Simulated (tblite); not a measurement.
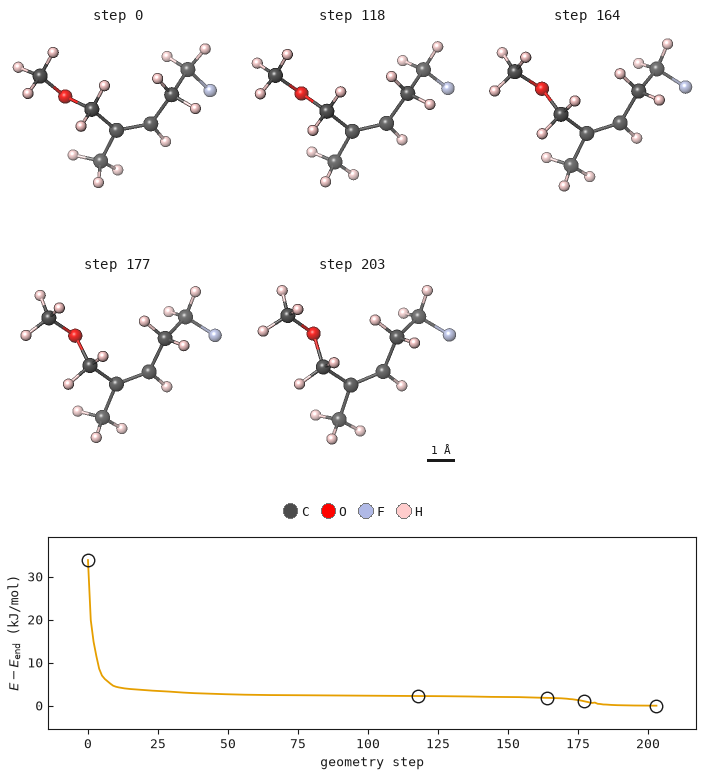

Frames of a relaxation of C7H13FO, marked on the history of the run. A ball-and-stick model, seen from a free direction.

The calculation used GFN2-xTB geometry optimisation, gas phase (tblite). 

> Describe the path.

The largest move after the best rigid fit is that of an H atom, 1.49 Å. Largest moves by element: H 1.49 Å, O 0.70 Å, C 0.65 Å, F 0.41 Å. Among the contacts that change: C–O 1.377 → 1.416 Å, C–H 1.124 → 1.095 Å, C–F 1.404 → 1.377 Å, C–C 1.486 → 1.511 Å. Bond angles that change, for instance: C–C–H 104.1° → 110.4°, C–C–H 116.1° → 110.6°, C–C–C 117.0° → 122.1°. Groups turn about C–C by about 60°, C–C by about 25°. The energy falls by 33.9 kJ/mol in 203 geometry steps. The run took 2.5 s on 1 thread of Arm Neoverse N1 (shared host). From step 0 to 118: an H atom moves most (0.31 Å), energy −31.6 kJ/mol. From step 118 to 164: an H atom moves most (0.55 Å), energy −0.45 kJ/mol. From step 164 to 177: an H atom moves most (0.40 Å), energy −0.77 kJ/mol. From step 177 to 203: an H atom moves most (0.35 Å), energy −1.05 kJ/mol.

```csv
step,"E − E(0), kJ/mol"
0,0.00
1,-13.95
2,-18.98
3,-22.34
4,-25.27
5,-26.85
6,-27.64
7,-28.19
8,-28.74
9,-29.22
10,-29.45
20,-30.23
30,-30.63
40,-31.00
51,-31.23
61,-31.37
71,-31.41
81,-31.45
91,-31.48
101,-31.51
112,-31.56
122,-31.62
132,-31.69
142,-31.80
152,-31.84
162,-32.01
173,-32.37
183,-33.47
193,-33.80
203,-33.86
```
